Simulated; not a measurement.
## Simulated STM of Rh(110)-(1x3) missing row

Wanted: filled- and empty-state images of Rh(110)-(1x3) missing row.

Main program and level: unnamed code; plane-wave DFT, LDA, built-in PAW, in the first sound run; inputs show where later runs differ.

## 1. Starting point

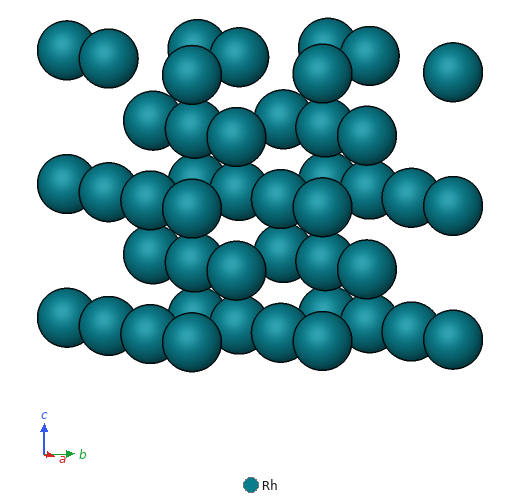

The cell as given, from the side, with the c axis up (rhodium blue). 1×2×1 cells are drawn. Some periodic images of atoms are drawn too.

The cell holds 14 atoms: 14 Rh. Cell: a = 11.400 Å, b = 2.687 Å, c = 22.374 Å, α = 90.0°, β = 90.0°, γ = 90.0°. Vacuum lies along c.

## 2. Relaxing the slab

The structure is relaxed first, because levels and dipoles at a surface follow the positions of the outer atoms.

input.yaml

```yaml
crystal:
  lattice:
    - [11.4, 0.0, 0.0]
    - [0.0, 2.6870057685, 0.0]
    - [0.0, 0.0, 22.374011537]
  atoms:
    - { symbol: Rh, position: [0.0, 0.0, 0.3799050513] }
    - { symbol: Rh, position: [0.33333333, 0.0, 0.3799050513] }
    - { symbol: Rh, position: [0.66666667, 0.0, 0.3799050513] }
    - { symbol: Rh, position: [0.16666667, 0.5, 0.4399525256] }
    - { symbol: Rh, position: [0.5, 0.5, 0.4399525256] }
    - { symbol: Rh, position: [0.83333333, 0.5, 0.4399525256] }
    - { symbol: Rh, position: [0.0, 0.0, 0.5] }
    - { symbol: Rh, position: [0.33333333, 0.0, 0.5] }
    - { symbol: Rh, position: [0.66666667, 0.0, 0.5] }
    - { symbol: Rh, position: [0.16666667, 0.5, 0.5600474744] }
    - { symbol: Rh, position: [0.5, 0.5, 0.5600474744] }
    - { symbol: Rh, position: [0.83333333, 0.5, 0.5600474744] }
    - { symbol: Rh, position: [0.0, 0.0, 0.6200949487] }
    - { symbol: Rh, position: [0.33333333, 0.0, 0.6200949487] }
kpoints:
  mp_grid: { grid: [3, 10, 1] }
hamiltonian:
  xc: lda
scf:
  occupations: { method: fermi_dirac, width: 0.1 }
  convergence: { dr2_threshold: 1.0e-08 }
efield:
  axis: 3
  dipole_correction: true
  ramp_position: 0.97
  ramp_width: 0.06
relax:
  f_tol: 0.015
  max_steps: 90
  constraints: [{ sites: [0, 1, 2, 3, 4, 5] }]
output:
  write_potential: true
  write_density: true
  volumetric_format: npy
```

Started as:

```console
dft run input.yaml --threads 4 --pin off --max-ram 6144MiB --backend cpu --events-out ev --progress --plain --runs-dir out
```

Numbers of over 12 decimals in the logs are rounded to 6 here.

What it wrote:

```text
Engine: dft, aarch64-unknown-linux-gnu
Pseudopotentials: kind: paw
Pseudopotential: Rh, paw, valence charge 17, recommended cutoff 420 eV (normal), Rh.paw
Functional definition: SPW92
  exchange = slater_x
  correlation = pw_c
Crystal: 14 atoms, lattice volume = 685.358 Å³
Basis set: ecut = 420 eV, 13465 PW (Γ)
Bands: 143, of which v1, the nominal top of the filled ones, is band 119 counted from 1 (118 counted from 0)
Symmetry: 4 space group operations
Space group: Pmm2 (ITA 25), of the structure as read, at distance tolerance 8.8e-5 Å
k-points: 12 of 30
Non-local potential: Rh, projectors of the file, l = 0: 3, l = 1: 2, l = 2: 2, l = 3: 1
PAW form: soft (Blöchl's): semilocal exchange-correlation on the pseudo side does not see the compensation charge
PAW frozen core: Rh, regenerated for the run's functional, and the local potential with it (the file was generated under x = pbe(κ = 0.804, μ = 0.219515), c = pbe(β = 0.066725))
PAW one-centre angular grid: Rh, 590 points (default); XC on 64 Gauss nodes
Initial density: superposition of atomic densities (neutral atoms: chi_scale 0, normalization atom), corrected by the library's trained network
Initial wavefunctions: pseudopotential atomic-orbital guess
Functional: x = slater, c = lda
SCF iter   1: F=—  HF=-87888.628101 eV  |F-HF|=—  |Δ(HF+E_count)|=         —  Δρ=9.80e-3  dr2=1.10e0  ethr=1.77e-3  p=-0.027 e·Å  D=-7.07e-3 V/Å  ΔV_dip=0.16 eV  dr2_dipole=9.26e-2  V_vac-E_F(+/−)=4.78/4.62 eV  ⟨swp⟩=8.8  Hψ=8145  notcnv=0  defer=17
efield: sawtooth ramp at fractional position 0.9700 (set: `efield.ramp_position`, or a place that a band, a saddle search or an elastic batch's reference lends), width 0.0600; the density the first Hamiltonian is built on has a dipole p = -0.027 e·Å; the dipole correction subtracts the counter field D = -7.07e-3 V/Å, which shifts the + side's vacuum level by +0.16 eV against the − side's; the planar-averaged density in the ramp window peaks in size at 2.0e-5 e/Å³
preconditioner: auto → LDOS  [metal: Δε(μ)=0.026 eV  Ē_g=4.920 eV  σ=0.100 eV  W_gap=0.06  n_scr=108 (ndim 8)  ℏωp=15.9 eV  f_vac=0.638  D(μ)=27.45/eV (n_scr^D=216)  β→1.0]
SCF iter   2: F=—  HF=-87888.582209 eV  |F-HF|=—  |Δ(HF+E_count)|=   4.59e-2  Δρ=6.39e-3  dr2=1.95e-1  ethr=4.64e-4  p=-0.022 e·Å  D=-5.93e-3 V/Å  ΔV_dip=0.13 eV  dr2_dipole=1.16e-4  V_vac-E_F(+/−)=5.08/4.94 eV  ⟨swp⟩=2.0  Hψ=2967  notcnv=0  defer=42
SCF iter   3: F=—  HF=-87888.540475 eV  |F-HF|=—  |Δ(HF+E_count)|=   4.17e-2  Δρ=2.14e-3  dr2=3.32e-2  ethr=8.21e-5  p=-0.023 e·Å  D=-5.98e-3 V/Å  ΔV_dip=0.13 eV  dr2_dipole=3.80e-4  V_vac-E_F(+/−)=5.05/4.92 eV  ⟨swp⟩=3.3  Hψ=4031  notcnv=0  defer=42
SCF iter   4: F=—  HF=-87888.534594 eV  |F-HF|=—  |Δ(HF+E_count)|=   5.88e-3  Δρ=5.73e-4  dr2=4.12e-3  ethr=1.39e-5  p=-0.022 e·Å  D=-5.71e-3 V/Å  ΔV_dip=0.13 eV  dr2_dipole=5.09e-5  V_vac-E_F(+/−)=5.07/4.94 eV  ⟨swp⟩=2.1  Hψ=2405  notcnv=0  defer=42
SCF iter   5: F=—  HF=-87888.534337 eV  |F-HF|=—  |Δ(HF+E_count)|=   2.57e-4  Δρ=1.91e-4  dr2=3.62e-4  ethr=1.73e-6  p=-0.021 e·Å  D=-5.61e-3 V/Å  ΔV_dip=0.13 eV  dr2_dipole=6.15e-7  V_vac-E_F(+/−)=5.08/4.95 eV  ⟨swp⟩=2.1  Hψ=2446  notcnv=0  defer=42
SCF iter   6: F=—  HF=-87888.534470 eV  |F-HF|=—  |Δ(HF+E_count)|=   1.33e-4  Δρ=5.81e-5  dr2=4.89e-5  ethr=1.52e-7  p=-0.021 e·Å  D=-5.48e-3 V/Å  ΔV_dip=0.12 eV  dr2_dipole=2.42e-7  V_vac-E_F(+/−)=5.08/4.96 eV  ⟨swp⟩=2.1  Hψ=2204  notcnv=0  defer=42
SCF iter   7: F=—  HF=-87888.534474 eV  |F-HF|=—  |Δ(HF+E_count)|=   4.07e-6  Δρ=2.36e-5  dr2=7.97e-6  ethr=2.06e-8  p=-0.021 e·Å  D=-5.44e-3 V/Å  ΔV_dip=0.12 eV  dr2_dipole=4.00e-9  V_vac-E_F(+/−)=5.08/4.96 eV  ⟨swp⟩=2.1  Hψ=2420  notcnv=0  defer=42
SCF iter   8: F=—  HF=-87888.534644 eV  |F-HF|=—  |Δ(HF+E_count)|=   1.70e-4  Δρ=8.38e-6  dr2=1.05e-6  ethr=3.35e-9  p=-0.020 e·Å  D=-5.41e-3 V/Å  ΔV_dip=0.12 eV  dr2_dipole=2.57e-8  V_vac-E_F(+/−)=5.08/4.96 eV  ⟨swp⟩=2.2  Hψ=2274  notcnv=0  defer=40
SCF iter   9: F=—  HF=-87888.534645 eV  |F-HF|=—  |Δ(HF+E_count)|=   1.46e-6  Δρ=3.14e-6  dr2=1.02e-7  ethr=4.42e-10  p=-0.020 e·Å  D=-5.41e-3 V/Å  ΔV_dip=0.12 eV  dr2_dipole=1.86e-10  V_vac-E_F(+/−)=5.09/4.96 eV  ⟨swp⟩=2.2  Hψ=2435  notcnv=0  defer=40
SCF iter  10: F=—  HF=-87888.534646 eV  |F-HF|=—  |Δ(HF+E_count)|=   3.43e-7  Δρ=1.16e-6  dr2=1.48e-8  ethr=4.28e-11  p=-0.020 e·Å  D=-5.40e-3 V/Å  ΔV_dip=0.12 eV  dr2_dipole=2.67e-10  V_vac-E_F(+/−)=5.09/4.96 eV  ⟨swp⟩=2.6  Hψ=2562  notcnv=0  defer=40
SCF iter  11: F=-87888.534646 eV  HF=-87888.534646 eV  |F-HF|=3.33e-9  |Δ(HF+E_count)|=   5.76e-8  Δρ=4.55e-7  dr2=2.78e-9  ethr=4.20e-12  p=-0.020 e·Å  D=-5.40e-3 V/Å  ΔV_dip=0.12 eV  dr2_dipole=1.91e-11  V_vac-E_F(+/−)=5.09/4.96 eV  ⟨swp⟩=9.0  Hψ=11390  notcnv=0
SCF 1 converged in 11 iterations: F = -87888.534646 eV  dr2 = 2.78e-9
  greatest PAW one-centre occupation: 1.000 electrons in one spin orbital (limit 2), on the Rh atom at site 7 (counted from 0), in its partial waves of l = 0
relax step   1: F+E_penalty+E_count = -87888.53464560 eV  Δ(F+E_penalty+E_count) = +0.000e0 eV  max|allowed force component| = 1.808e0 eV/Å  Δτ_max = 0.0000 Å  (11 SCF iters, accepted)
Initial density: handed on by an earlier stage of this run
Initial wavefunctions: those handed on with the density
SCF iter   1: F=—  HF=-87889.256323 eV  |F-HF|=—  |Δ(HF+E_count)|=         —  Δρ=1.83e-2  dr2=1.05e1  ethr=3.10e-3  p=-0.020 e·Å  D=-5.40e-3 V/Å  ΔV_dip=0.12 eV  dr2_dipole=2.50e0  V_vac-E_F(+/−)=5.04/4.92 eV  ⟨swp⟩=5.5  Hψ=4262  notcnv=0  defer=21
efield: sawtooth ramp at fractional position 0.9700 (set: `efield.ramp_position`, or a place that a band, a saddle search or an elastic batch's reference lends), width 0.0600; the density the first Hamiltonian is built on has a dipole p = -0.020 e·Å; the dipole correction subtracts the counter field D = -5.40e-3 V/Å, which shifts the + side's vacuum level by +0.12 eV against the − side's; the planar-averaged density in the ramp window peaks in size at 3.9e-6 e/Å³
preconditioner: auto → LDOS  [metal: Δε(μ)=0.030 eV  Ē_g=5.101 eV  σ=0.100 eV  W_gap=0.07  n_scr=108 (ndim 8)  ℏωp=15.9 eV  f_vac=0.644  D(μ)=26.72/eV (n_scr^D=216)  β→1.0]
SCF iter   2: F=—  HF=-87889.023559 eV  |F-HF|=—  |Δ(HF+E_count)|=   2.33e-1  Δρ=7.15e-3  dr2=2.53e-1  ethr=3.10e-3  p=-0.006 e·Å  D=-1.49e-3 V/Å  ΔV_dip=0.03 eV  dr2_dipole=7.09e-3  V_vac-E_F(+/−)=5.03/5.00 eV  ⟨swp⟩=2.0  Hψ=2075  notcnv=0  defer=45
[...]
SCF 3 converged in 11 iterations: F = -87889.120711 eV  dr2 = 1.92e-9
relax step   3: F+E_penalty+E_count = -87889.12071104 eV  Δ(F+E_penalty+E_count) = -8.889e-2 eV  max|allowed force component| = 1.944e-1 eV/Å  Δτ_max = 0.0895 Å  (11 SCF iters, accepted)
[...]
relax step   4: F+E_penalty+E_count = -87889.12461512 eV  Δ(F+E_penalty+E_count) = -3.904e-3 eV  max|allowed force component| = 5.241e-2 eV/Å  Δτ_max = 0.0124 Å  (8 SCF iters, accepted)
SCF iter   1: F=—  HF=-87889.124993 eV  |F-HF|=—  |Δ(HF+E_count)|=         —  Δρ=4.21e-4  dr2=1.30e-3  ethr=8.00e-6  p=-0.031 e·Å  D=-8.18e-3 V/Å  ΔV_dip=0.18 eV  dr2_dipole=3.03e-4  V_vac-E_F(+/−)=5.10/4.91 eV  ⟨swp⟩=2.0  Hψ=3067  notcnv=0  defer=46
efield: sawtooth ramp at fractional position 0.9700 (set: `efield.ramp_position`, or a place that a band, a saddle search or an elastic batch's reference lends), width 0.0600; the density the first Hamiltonian is built on has a dipole p = -0.031 e·Å; the dipole correction subtracts the counter field D = -8.18e-3 V/Å, which shifts the + side's vacuum level by +0.18 eV against the − side's; the planar-averaged density in the ramp window peaks in size at 5.3e-7 e/Å³
preconditioner: auto → LDOS  [metal: Δε(μ)=0.004 eV  Ē_g=5.156 eV  σ=0.100 eV  W_gap=0.01  n_scr=108 (ndim 8)  ℏωp=15.9 eV  f_vac=0.647  D(μ)=26.16/eV (n_scr^D=200)  β→1.0]
SCF iter   2: F=—  HF=-87889.124883 eV  |F-HF|=—  |Δ(HF+E_count)|=   1.10e-4  Δρ=2.37e-4  dr2=2.35e-4  ethr=5.45e-7  p=-0.033 e·Å  D=-8.63e-3 V/Å  ΔV_dip=0.19 eV  dr2_dipole=4.24e-7  V_vac-E_F(+/−)=5.10/4.91 eV  ⟨swp⟩=2.2  Hψ=3137  notcnv=0  defer=46
SCF iter   3: F=—  HF=-87889.124843 eV  |F-HF|=—  |Δ(HF+E_count)|=   4.01e-5  Δρ=7.50e-5  dr2=4.30e-5  ethr=9.86e-8  p=-0.032 e·Å  D=-8.47e-3 V/Å  ΔV_dip=0.19 eV  dr2_dipole=5.92e-8  V_vac-E_F(+/−)=5.10/4.91 eV  ⟨swp⟩=2.6  Hψ=2965  notcnv=0  defer=46
SCF iter   4: F=—  HF=-87889.124853 eV  |F-HF|=—  |Δ(HF+E_count)|=   9.94e-6  Δρ=2.00e-5  dr2=5.88e-6  ethr=1.80e-8  p=-0.032 e·Å  D=-8.51e-3 V/Å  ΔV_dip=0.19 eV  dr2_dipole=1.56e-7  V_vac-E_F(+/−)=5.10/4.91 eV  ⟨swp⟩=3.0  Hψ=3058  notcnv=0  defer=46
SCF iter   5: F=—  HF=-87889.124998 eV  |F-HF|=—  |Δ(HF+E_count)|=   1.45e-4  Δρ=8.79e-6  dr2=1.34e-6  ethr=2.47e-9  p=-0.032 e·Å  D=-8.51e-3 V/Å  ΔV_dip=0.19 eV  dr2_dipole=1.09e-8  V_vac-E_F(+/−)=5.10/4.91 eV  ⟨swp⟩=2.1  Hψ=2396  notcnv=0  defer=46
SCF iter   6: F=—  HF=-87889.124999 eV  |F-HF|=—  |Δ(HF+E_count)|=   9.06e-7  Δρ=3.31e-6  dr2=1.23e-7  ethr=5.65e-10  p=-0.032 e·Å  D=-8.52e-3 V/Å  ΔV_dip=0.19 eV  dr2_dipole=5.80e-10  V_vac-E_F(+/−)=5.10/4.91 eV  ⟨swp⟩=1.7  Hψ=2032  notcnv=0  defer=46
SCF iter   7: F=—  HF=-87889.124999 eV  |F-HF|=—  |Δ(HF+E_count)|=   3.61e-7  Δρ=1.16e-6  dr2=1.36e-8  ethr=5.19e-11  p=-0.032 e·Å  D=-8.52e-3 V/Å  ΔV_dip=0.19 eV  dr2_dipole=1.31e-10  V_vac-E_F(+/−)=5.10/4.91 eV  ⟨swp⟩=2.0  Hψ=2287  notcnv=0  defer=46
SCF iter   8: F=-87889.125000 eV  HF=-87889.124999 eV  |F-HF|=7.92e-9  |Δ(HF+E_count)|=   8.90e-8  Δρ=4.60e-7  dr2=2.80e-9  ethr=4.20e-12  p=-0.032 e·Å  D=-8.52e-3 V/Å  ΔV_dip=0.19 eV  dr2_dipole=2.40e-12  V_vac-E_F(+/−)=5.10/4.91 eV  ⟨swp⟩=9.2  Hψ=11514  notcnv=0
SCF 5 converged in 8 iterations: F = -87889.125000 eV  dr2 = 2.80e-9
relax step   5: F+E_penalty+E_count = -87889.12499951 eV  Δ(F+E_penalty+E_count) = -3.844e-4 eV  max|allowed force component| = 7.849e-3 eV/Å  Δτ_max = 0.0089 Å  (8 SCF iters, accepted)
NSCF: frozen V_eff on 12 k-points
the band table was solved once a step of the walk had ended and its energy, with any forces and stress, was formed, with the checks that follow a solve (7862 applications of the Hamiltonian). They found nothing against the state; the energy, forces and stress were not computed again (output.eigenvalues in the input reference)
WARN: The output density's exchange-correlation potential varies sharply where the density is thin. Do not read a vacuum level from v_tot or v_xc, or from such a field of the output density. On a cell that repeats whose density bears no net charge and no dipole along the vacuum's axis use v_es (v_loc + v_h of the components); under efield.dipole_correction with no amplitude use v_es + v_field, which holds any externa [...]
SCF converged after 8 iterations
Free energy (F): -87889.125000 eV
Harris-Foulkes:  -87889.124999 eV  (|F-HF|=7.92e-9)
Internal energy: -87888.270818 eV  (E = F + TS)
E sigma→0 (E₀):  -87888.697909 eV
Entropy (-TS):   -0.854182 eV (-61.013 meV/atom)
Fermi energy:    2.593211 eV
Dipole field:    D = -0.008520 V/Å  (p = -0.032269 e·Å, saw-weighted, corrected)
Work function:   Φ+ = 5.1005 eV   Φ− = 4.9099 eV
Levels:          The Fermi level and band energies are counted from a zero that moves with the ramp; work functions are not
--- Per-component energies (eV) ---
  E_band       = -5824.773956
  E_kinetic    = 8017.321063
  E_local      = -353923.736264  (includes V_loc(G=0)·N_el)
  E_nonlocal   = 5064.555534
  E_hartree    = 171369.384685
  E_xc         = -3072.272045
  E_vxc        = -3872.855560  (∫ρ·V_xc dr)
  E_paw        = -48501.229749  (= ΣΔE_a)
  E_vpaw       = -3848.289872  (= ΣTr[D̂ρ^β])
  E_aug_tail   = 0.010575  (compensation charges beyond the density's cutoff)
  E_efield     = 0.000137  (sawtooth field / dipole correction)
  E_vefield    = -0.548937  (∫n·V_field dr)
  E_ewald      = 133148.980494
  E_core_change = 8.714751  (= ΣΔE_core)
  E_smearing   = -0.854182  (= −TS)
  E_closure    = 0.000000  (closes the sum)
  Σ components = -87889.125000   (vs F -87889.125000, Δ=0.00e0)
--- Forces (eV/Å), atoms counted from 1 ---
  atom   1  Rh    -0.04136467     0.00000000     1.01698570
  atom   2  Rh     0.04136467     0.00000000     1.01698570
  atom   3  Rh     0.00000000     0.00000000     1.40346546
  atom   4  Rh     0.00000000     0.00000000    -0.96897281
  atom   5  Rh     0.30199687     0.00000000    -1.22816442
  atom   6  Rh    -0.30199687     0.00000000    -1.22816442
  atom   7  Rh     0.00259066     0.00000000    -0.00232551
  atom   8  Rh    -0.00259066     0.00000000    -0.00232551
  atom   9  Rh     0.00000000     0.00000000     0.00224261
  atom  10  Rh     0.00000000     0.00000000    -0.00784891
  atom  11  Rh    -0.00271938     0.00000000    -0.00454651
  atom  12  Rh     0.00271938     0.00000000    -0.00454651
  atom  13  Rh     0.00030380     0.00000000     0.00347036
  atom  14  Rh    -0.00030380     0.00000000     0.00347036
  max |Σ_I F_I| component: 2.74e-4 eV/Å
--- Band table (eV; the first three rows and the last of 12) ---
  k-point 0: bands = [... 115 lower, 2.0831, 2.1705, 2.2780, 2.3384, 2.4645, 2.5725, 2.6045, 2.6859, ... 20 higher]
  k-point 1: bands = [... 115 lower, 2.0725, 2.1609, 2.2540, 2.3059, 2.3216, 2.4778, 2.5433, 2.5944, ... 20 higher]
  k-point 2: bands = [... 115 lower, 2.0913, 2.1073, 2.1233, 2.2625, 2.3485, 2.3640, 2.4983, 2.5559, ... 20 higher]
  k-point 11: bands = [... 115 lower, 2.9881, 3.0755, 3.1241, 3.1529, 3.2417, 3.2860, 3.3658, 3.3811, ... 20 higher]
--- Relaxed structure (5 steps of the walk, 5 accepted, 0 SCFs on fresh bases) ---
  F+E_penalty+E_count = -87889.12499951 eV   max|allowed force component| = 7.849e-3 eV/Å
  atoms:
    - { symbol: Rh, position: [1.666666669754489e-9, 0.0, 0.379905] }
    - { symbol: Rh, position: [0.333333, 0.0, 0.379905] }
    - { symbol: Rh, position: [0.666667, 0.0, 0.379905] }
    - { symbol: Rh, position: [0.166667, 0.500000, 0.439953] }
    - { symbol: Rh, position: [0.500000, 0.500000, 0.439953] }
    - { symbol: Rh, position: [0.833333, 0.500000, 0.439953] }
    - { symbol: Rh, position: [0.00150403, 0.0, 0.494348] }
    - { symbol: Rh, position: [0.331829, 0.0, 0.494348] }
    - { symbol: Rh, position: [0.666667, 0.0, 0.498586] }
    - { symbol: Rh, position: [0.166667, 0.500000, 0.558993] }
    - { symbol: Rh, position: [0.497737, 0.500000, 0.554723] }
    - { symbol: Rh, position: [0.835596, 0.500000, 0.554723] }
    - { symbol: Rh, position: [-0.001409, 0.0, 0.607612] }
    - { symbol: Rh, position: [0.334742, 0.0, 0.607612] }
```

The job ended after 3.1 min (4 threads of Arm Neoverse V1, shared host; peak memory 2.2 GiB).

Relaxation path:

```csv
step,energy less that of the first step (eV),largest force component (eV/Å)
1,0.0000,1.8084
2,-0.4972,0.5741
3,-0.5861,0.1944
4,-0.5900,0.0524
5,-0.5904,0.0078
```

The run keeps the 4 symmetry operations that it works with, so distortions that break them were not tested.

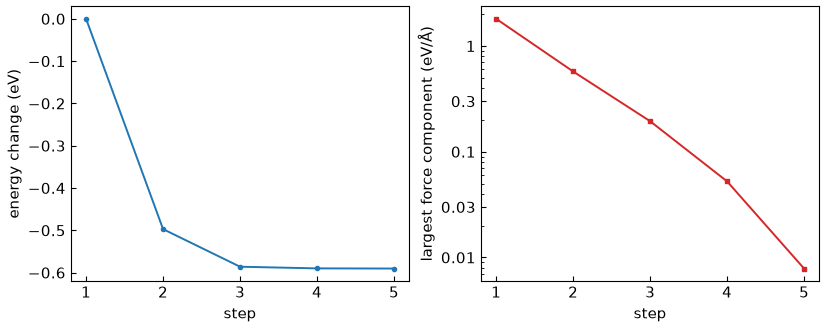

Energy and largest force along the relaxation.

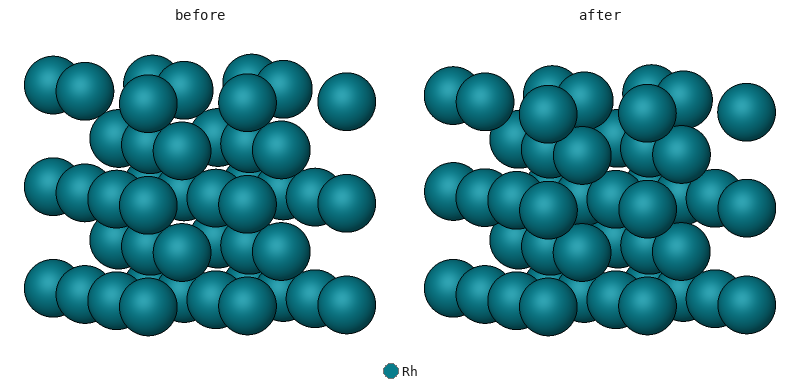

The structure before and after the relaxation, drawn at the same scale.

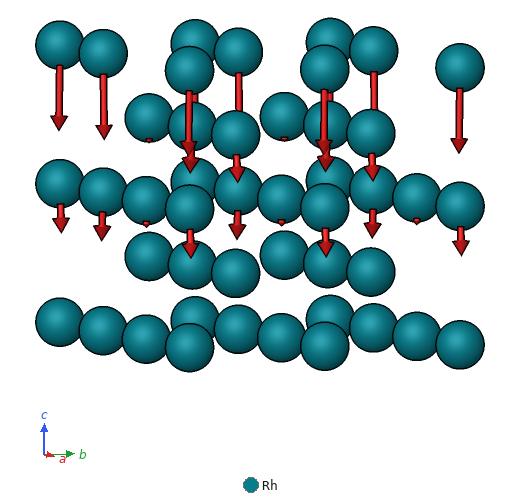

Displacements in the relaxation, exaggerated; the longest in the cell stands for 0.28 Å. 1×2×1 cells are drawn. Some periodic images of atoms are drawn too.

The atoms that moved most (Å):

```csv
atom,dx,dy,dz,length
Rh14,0.016,0.000,-0.279,0.280
Rh13,-0.016,0.000,-0.279,0.280
Rh7,0.017,0.000,-0.126,0.128
Rh8,-0.017,0.000,-0.126,0.128
Rh12,0.026,0.000,-0.119,0.122
Rh11,-0.026,0.000,-0.119,0.122
Rh9,0.000,0.000,-0.032,0.032
Rh10,0.000,0.000,-0.024,0.024
```

This step gave:

| Item | Value |
| --- | --- |
| energy at zero smearing | -87888.6979 eV |
| work function, upper face | 5.101 eV |
| work function, lower face | 4.910 eV |
| dipole along the normal | -0.03227 e·Å |
| step between the vacuum levels | 0.1906 eV |

The relaxation took 5 steps and lowered the energy by 0.59 eV; the largest force on the free atoms ends at 0.0078 eV/Å.

The work function of the upper face is 5.10 eV.

(Part 1 of 3 ends here.)

[Logs are printed without paths, hosts, clocks, repeated set-up lines and the standing remarks that a program may print on its own settings, such as how far it seeks lower states.]

[Hosts, paths, dates, database ids (printed as entryN), source tags and the programs' standing remarks are cut or masked in the printed files.]
